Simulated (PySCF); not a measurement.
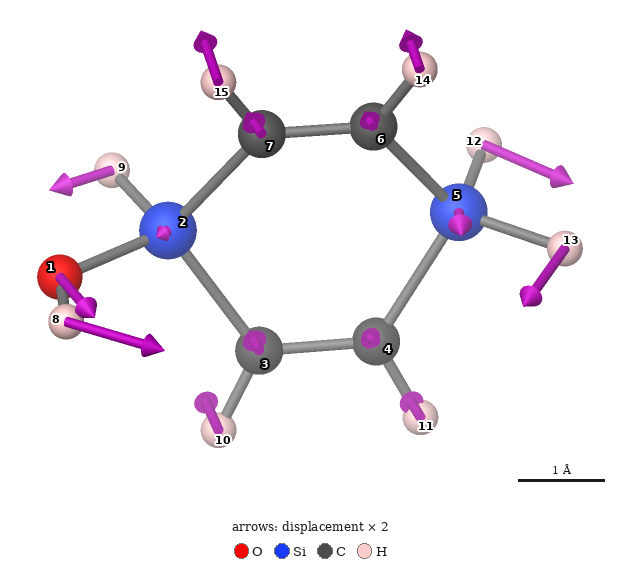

This is a relaxation of C$_{4}$H$_{8}$OSi$_{2}$. The starting structure is drawn; purple arrows show the displacements, 2 times their true length. The two geometries are superimposed by the best rigid fit.

A ball-and-stick model, seen at a tilt.

The start comes from GFN2-xTB. Its atoms were then displaced at random by about 0.01 Å.

Theory: PBE0-D3(BJ)/def2-SVP geometry optimisation, gas phase (PySCF 2.14.0, density-fitted response routines). 

Which element moves most?

Answer. Hydrogen: up to 0.67 Å, against 0.48 Å for oxygen.

Describe the change and its energy.

Answer. After 9 geometry steps the energy has fallen by 0.320 eV. H12 moves most after the best rigid fit: 0.67 Å. By element the largest moves are H 0.67 Å, O 0.48 Å, Si 0.25 Å, C 0.25 Å. Near-neighbour distances that change, for instance: O1–Si2 1.601 → 1.672 Å, Si2–Si5 3.429 → 3.499 Å, Si2–H9 1.439 → 1.489 Å, Si5–H12 1.459 → 1.498 Å. Among the angles between lasting bonds that change: Si2–O1–H8 123.3° → 115.7°, H12–Si5–H13 110.0° → 106.5°, Si2–C3–C4 122.5° → 125.5°. Among other motions, torsion angles change about Si2–C3 by about 20°, Si2–C7 by about 20°, Si5–C6 by about 20°. Cost: 86 s on 1 thread of Arm Neoverse V2, on a shared host.
